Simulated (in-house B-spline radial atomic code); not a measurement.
Method: scalar-relativistic (spin-free one-electron X2C) AM05, spin-polarised, spherical fractional occupations, Fermi nucleus, basis-set limit; computed with an in-house B-spline radial code. The occupation of the 4f shell is varied from At⁴⁺ ([Xe] 4f13 5d10 6s2 6p2 (high spin)) to At³⁺ ([Xe] 4f14 5d10 6s2 6p2 (high spin)), with spherical fractional occupations. Wanted, and plotted below: the total energy less the straight line between the end points, and the eigenvalue of 4f↓ (the dashed line is minus the energy to take the whole electron out).

The curve is convex (below the straight line), with the largest deviation among the points computed, −4.25 eV, at 0.5. The end points differ by 241.4 eV, the energy to take the electron out. The eigenvalue, which is the slope of the energy (Janak's theorem), moves from −258.6 eV at 0 to −224.6 eV at 1; for a straight line it would stay constant, and a parabola would sag by an eighth of this change, scaled to a whole electron, 4.25 eV. Convexity is the mark of the delocalisation error, which puts fractional charges too low; for p, d and f shells the spherical spreading of the fraction adds to it. The shell lies under occupied ones, so the straight line is a guide here rather than an exact condition.

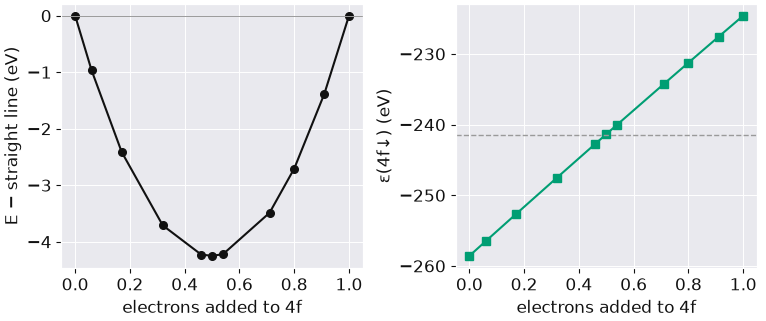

Run times: 11 timed runs behind this took 0.23 to 0.25 s of wall time each (median 0.24 s), on one thread (processor not recorded).
